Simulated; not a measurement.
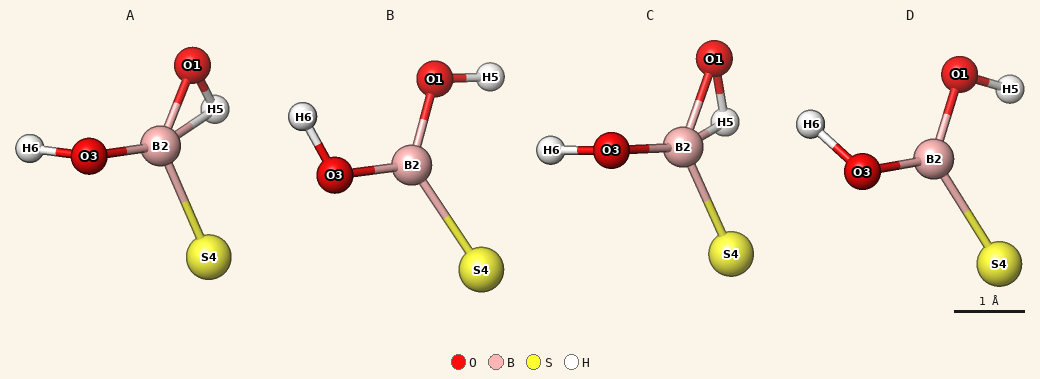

4 geometries from one relaxation of BH2SO2 (multiplicity 2), in shuffled order. The picture is a ball-and-stick view, seen at a tilt.

The run prepares an end point of a later path (hydrogen shift) calculation, from a guessed geometry.

The calculation used UKS B3LYP-D4/def2-SVP. Set-up: collinear spin; force threshold 0.02 eV/Å; at most 50 steps.

Order the frames from highest to lowest energy.

Answer. C, A, D, B. They are steps 0, 2, 4, 9, at +304.4 kJ/mol, +101.9 kJ/mol, +25.6 kJ/mol relative to the last. The largest move after the best rigid fit is that of H5, 0.76 Å. By element the largest moves are H 0.76 Å, O 0.50 Å, S 0.32 Å, B 0.31 Å. Some distances before and after: S4–H5 1.919 → 2.841 Å, B2–H5 1.170 → 1.984 Å, O1–H5 1.046 → 0.964 Å, B2–O3 1.429 → 1.356 Å. Bonds break: B2–H5 (1.17 → 1.98 Å). Among the angles between lasting bonds that change: B2–O1–H5 54.3° → 115.6°, B2–O3–H6 106.0° → 112.1°. Groups turn about B2–O3 by about 90°. Over 9 geometry steps the energy falls by 304.4 kJ/mol. The largest force component goes from 7.6 to 0.0021 eV/Å.

Cost: the B3LYP-D4/def2-SVP relaxation behind this (6 atoms in its input) took 20 s (wall time) on 2 threads of AMD EPYC 7B13 (Zen 3), with a peak memory of 0.2 GiB. Command: `dft run input.yaml --threads 2 --pin off --max-ram 3072MiB --backend cpu --events-out ev --progress --plain --runs-dir out`. The host was shared, and the program was a development build.
